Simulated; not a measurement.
## Electronic structure of C₂H₄O₂S (SMILES O=C(O)CS) in real space

Input

```
crystal:
  periodic: [false, false, false]
  atoms:
    - {symbol: O, position_ang: [1.116233, -1.345635, 0.923374]}
    - {symbol: C, position_ang: [0.690626, -0.425668, 0.283806]}
    - {symbol: O, position_ang: [1.307764, 0.766299, 0.210848]}
    - {symbol: C, position_ang: [-0.574977, -0.440212, -0.524157]}
    - {symbol: S, position_ang: [-1.895095, 0.503669, 0.282984]}
    - {symbol: H, position_ang: [2.091788, 0.709789, 0.774633]}
    - {symbol: H, position_ang: [-0.930337, -1.466880, -0.584069]}
    - {symbol: H, position_ang: [-0.398081, -0.055564, -1.528788]}
    - {symbol: H, position_ang: [-1.319323, 1.708001, 0.144269]}
basis:
  gaussian: {orbitals: def2-TZVPP}
hamiltonian: {xc: pbe0, dispersion: d4}
output: {orbitals: {seedname: orbitals}}
```

Command:

```sh
dft run in.yaml --threads 2 --pin off --events-out ev --progress --plain --max-ram 4352MiB
```

Geometry: PBE0-D4/def2-TZVP.

All numbers below come from RKS PBE0-D4/def2-TZVPP.

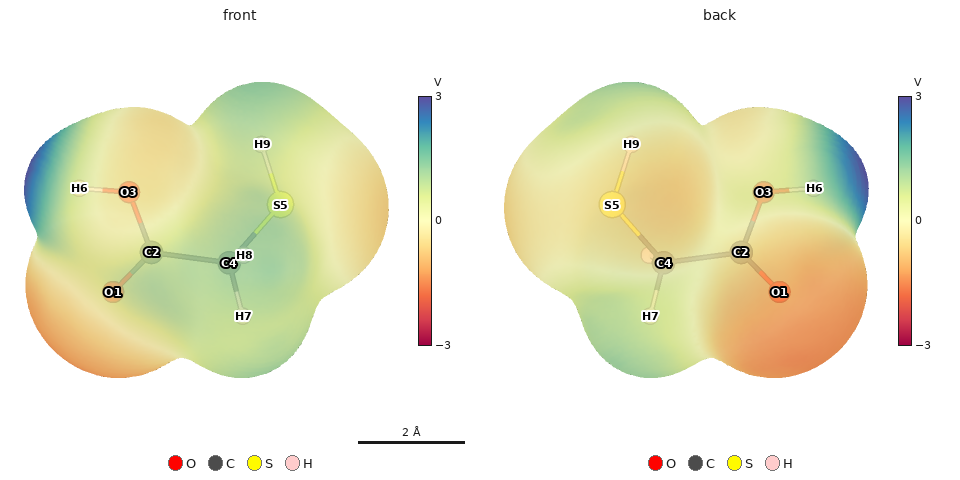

Figure 1. The electrostatic potential painted on the density surface at 0.002 e/bohr³, seen from the front and from behind; red is negative and blue positive.

Describe the electrostatic potential map.

Answer. The most negative region (about −1.5 V, or −35 kcal/mol for a unit charge) lies over O1, the most positive (about +2.9 V, or +67 kcal/mol for a unit charge) over H6. O1 is a likely acceptor of a hydrogen bond.

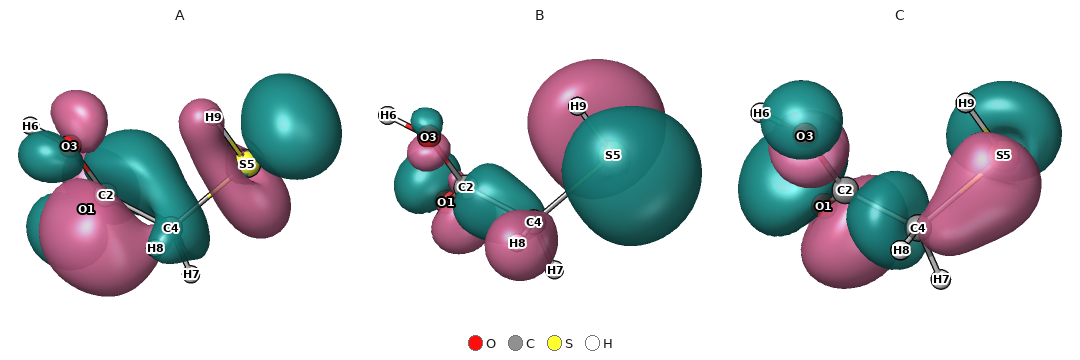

Figure 2. Three frontier orbitals at ±0.1 Å⁻³ᐟ² (teal and pink are the two phases), in no order.

Order the three orbitals by energy and name them.

Answer. C is the HOMO−1 (−8.56 eV). It lies mainly on O1 (about 60 %), S5 (about 15 %), O3 (about 10 %) and C2 (about 10 %). B is the HOMO (−7.19 eV). It lies mainly on S5 (about 75 %), O1 (about 10 %) and C4 (about 5 %); largely a lone pair of S5. A is the LUMO (−0.49 eV). Its weight (Hirshfeld) is mainly on C2 (about 30 %), S5 (about 25 %), O1 (about 20 %), C4 (about 10 %) and O3 (about 10 %).

What is the HOMO–LUMO gap?

Answer. 6.70 eV between the orbital energies.

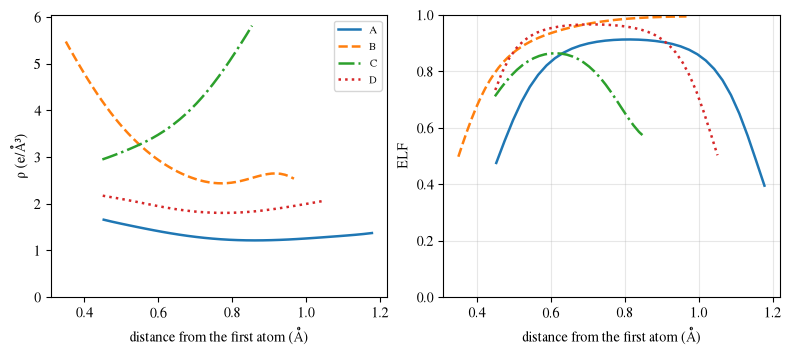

Figure 3. Electron density and electron localisation function along straight lines between neighbouring atoms. The curves leave out the atomic cores.

Which curve belongs to which contact (C–C, C–O, C–S and O–H)? The first atom named is at distance zero.

Answer. Curve A: C–S (1.81 Å): ρ is about 1.2 e/Å³ halfway; the ELF peaks at about 0.90 between the atoms, as expected for a shared electron pair. Curve B: O–H (0.97 Å): ρ is about 3.8 e/Å³ halfway; the ELF climbs to about 1 towards the hydrogen, as it does in any bond to H: an ordinary covalent bond to hydrogen. Curve C: C–O (1.20 Å): the density is about 3.5 e/Å³ at the midpoint; the ELF peaks at about 0.85 between the atoms; a multiple bond. Curve D: C–C (1.50 Å): the density is about 1.8 e/Å³ at the midpoint; the ELF peaks at about 0.95 between the atoms: localised, covalent bonding.

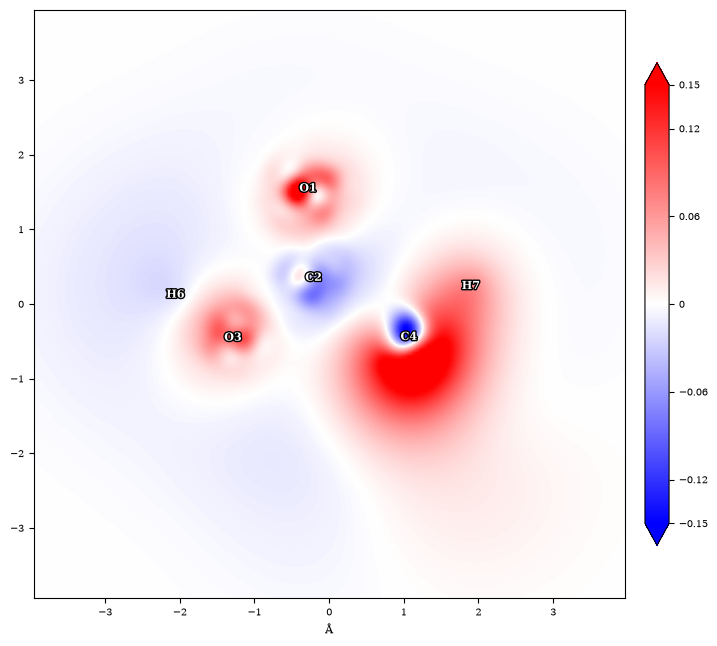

Figure 4. The LUMO on the plane of atoms O1, C2 and O3 (values in Å⁻³ᐟ²; the overall sign is arbitrary).

Describe this orbital and give its energy.

Answer. It lies mainly on C2 (about 30 %), S5 (about 25 %), O1 (about 20 %), C4 (about 10 %) and O3 (about 10 %). Its energy is −0.49 eV.

Cost: the PBE0-D4/def2-TZVPP single point behind this (9 atoms in its input) took 3.8 s of wall time on 2 threads of Arm Neoverse V2. The host was shared, so the time is rough. The program was a development build.
